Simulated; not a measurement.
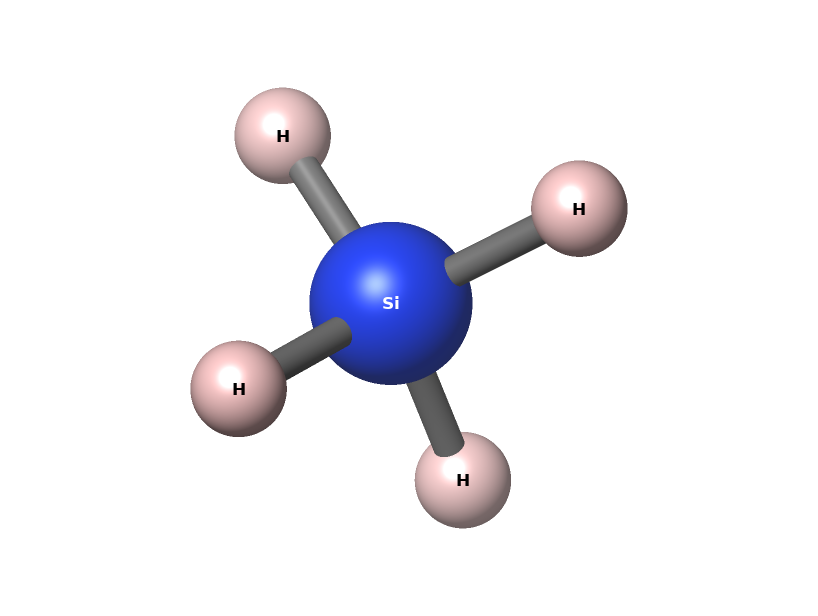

Rendered structure (ball-and-stick style).

The geometry was computed by an optimisation with PBE0-D4/def2-TZVP.

Describe the molecule.

Formula SiH₄. This geometry has Td symmetry. Coordination: 1 Si tetrahedral.

Time and hardware: a run of the PBE0-D4/def2-TZVP relaxation behind this took 0.95 s of wall time on 4 threads of Arm Neoverse V1. Shared host; development build.
